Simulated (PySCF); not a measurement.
C4H10OSSi (SMILES CC(=O)CSC[SiH3])

```xyz
17

C    -2.7117   -0.2273    0.3582
C    -1.5429   -0.7146   -0.4527
O    -1.0812   -1.8266   -0.3584
C    -0.9231    0.3250   -1.3472
S     0.2879    1.1981   -0.2742
C     1.5737   -0.0762   -0.1526
Si    2.8420    0.3873    1.1922
H    -2.9715   -0.9550    1.1223
H    -2.4736    0.7293    0.8172
H    -3.5636   -0.0833   -0.3050
H    -0.3805   -0.1118   -2.1845
H    -1.6307    1.0794   -1.6807
H     1.0781   -1.0166    0.0850
H     2.0403   -0.1659   -1.1333
H     2.1416    0.5419    2.4647
H     3.4984    1.6374    0.8114
H     3.8096   -0.7089    1.2461
```

Geometry: GFN2-xTB.

The calculation used B3LYP/def2-SVPD, SCF density, gas phase in PySCF.

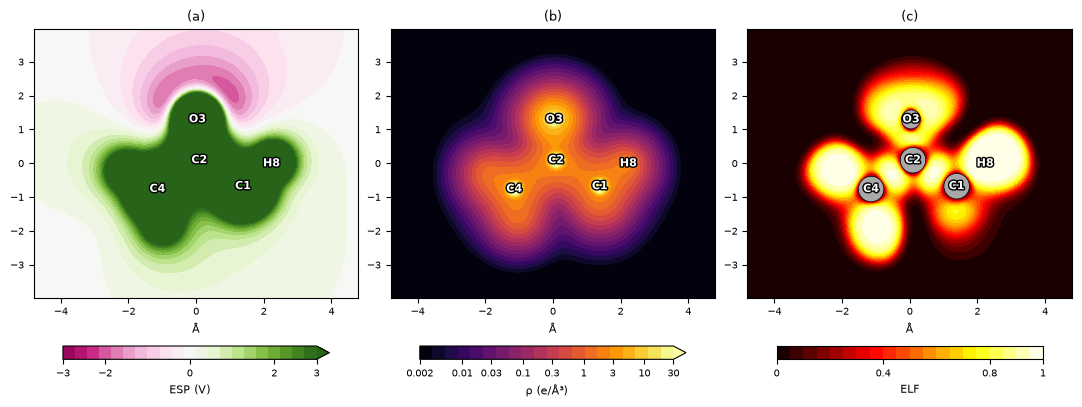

Figure 1. (a) electrostatic potential; (b) total electron density; (c) ELF on the plane of atoms C1, C2 and O3. Grey discs cover the atomic cores in the ELF map.

Describe what can be read from this map.

Atoms in the plane: C, O and H. C–O (1.21 Å): ρ at the midpoint is about 3.3 e/Å³; the ELF peaks at about 0.90 between the atoms: a short, multiple covalent bond. C–C (1.50 Å): ρ is about 1.8 e/Å³ halfway; the ELF peaks at about 0.95 between the atoms: a shared electron pair. C–H (1.09 Å): the density is about 2 e/Å³ at the midpoint; the ELF climbs to about 1 towards the hydrogen, as it does in any bond to H (a covalent bond by its length). The ELF also peaks beside O3, away from the bonds: lone-pair regions. In this plane, outside the dense part of the molecule, the potential is most negative (−2.1 V) near O3.

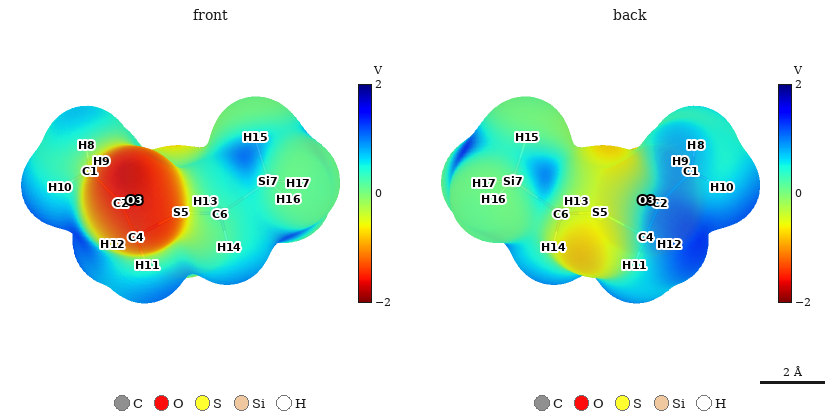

Figure 2. The electrostatic potential painted on the density surface at 0.002 e/bohr³, seen from the front and from behind; the colour scale runs from red (negative) to blue (positive).

Where is the surface potential most negative and most positive?

The most negative region (about −1.6 V) lies over O3, the most positive (about +1.3 V) over Si7 and H12. O3 is a likely acceptor of a hydrogen bond.

What dipole moment does the calculation give?

Its dipole moment is 1.67 D.

Timing: the TDDFT B3LYP/def2-SVPD run behind this (17 atoms in its input) needed 99 s of wall time on one thread of Arm Neoverse N1, with a peak memory of 0.89 GiB. The host was shared with other jobs.
